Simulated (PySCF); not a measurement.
C₂H₁₄N₂SSi₃

```xyz
22

C    -2.5483   -0.6117    0.9351
N    -1.3665   -0.1345    0.2525
C    -1.6885    0.6777   -0.8965
Si    0.1413    0.0319    1.0551
S     0.4103   -1.7472    2.2320
N     1.3812    0.2196   -0.1438
Si    2.1187   -1.1893   -0.8692
Si    1.9092    1.8140   -0.6077
H    -2.2598   -1.2397    1.7740
H    -3.1548    0.2180    1.3139
H    -3.1595   -1.1985    0.2447
H    -2.3082    0.1029   -1.5895
H    -2.2371    1.5816   -0.6077
H    -0.7714    0.9714   -1.3989
H     0.2806    1.0893    2.0559
H     0.2174   -2.6183    1.2556
H     1.0568   -2.0718   -1.3649
H     2.9424   -0.7067   -1.9732
H     2.9303   -1.8746    0.1364
H     1.7664    1.9317   -2.0612
H     1.0284    2.7731    0.0546
H     3.3007    2.0004   -0.1989
```

Geometry: GFN2-xTB.

Level of theory: PBE0/pcSseg-1, SCF density, gas phase, non-relativistic (PySCF).

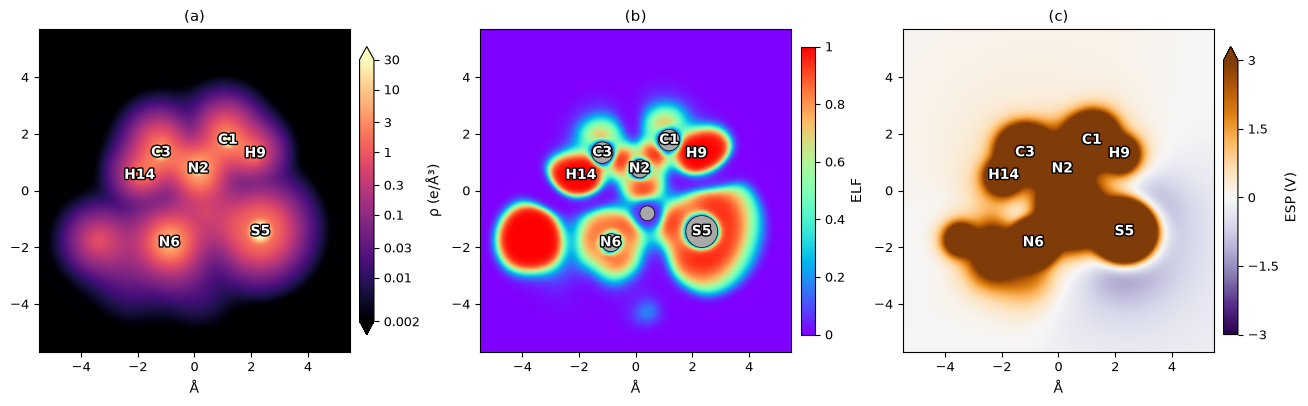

Figure 1. (a) electron density; (b) electron localisation function; (c) molecular electrostatic potential on the plane of atoms N2, C1 and H9. Grey discs cover the atomic cores in the ELF map.

### Read the bonding off the picture.

- The plane passes through C, N, S and H nuclei.
- C–N (1.44 Å): ρ is about 1.9 e/Å³ halfway; the ELF peaks at about 0.90 between the atoms: a shared electron pair.
- C–H (1.09 Å): ρ at the midpoint is about 2 e/Å³; the ELF climbs to about 1 towards the hydrogen, as it does in any bond to H (a covalent bond by its length).
- The ELF also peaks beside S5, away from the bonds: lone-pair regions.
- In this plane, outside the dense part of the molecule, the potential is most negative (−1.2 V) near S5.

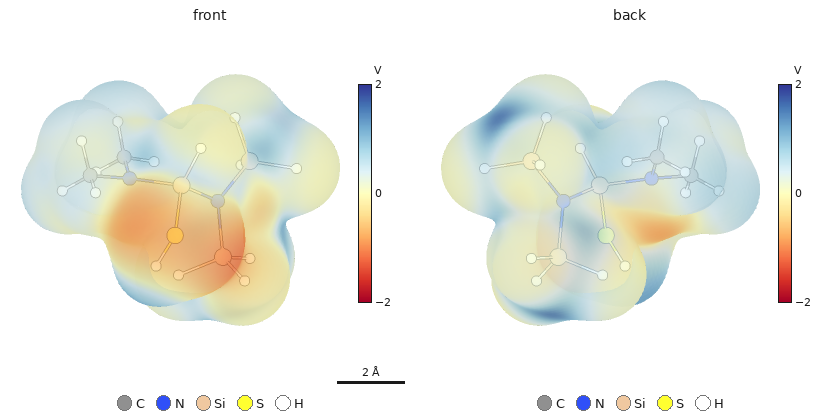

Figure 2. The electrostatic potential painted on the density surface at 0.002 e/bohr³, seen from the front and from behind; the colour scale runs from red (negative) to blue (positive).

### Describe the electrostatic potential map.

The most negative region (about −1.1 V, or −25 kcal/mol for a unit charge) lies over S5, the most positive (about +1.4 V, or +32 kcal/mol for a unit charge) over Si7 and Si8.

### How polar is the molecule by this calculation?

Its dipole moment is 2.17 D.

The PBE0/pcSseg-1 NMR shielding run behind this (22 atoms in its input) took 3.1 min (wall time) on one thread of Intel Xeon at 2.5 GHz, with a peak memory of 1.1 GiB. The host was shared with other jobs, which can slow a run.
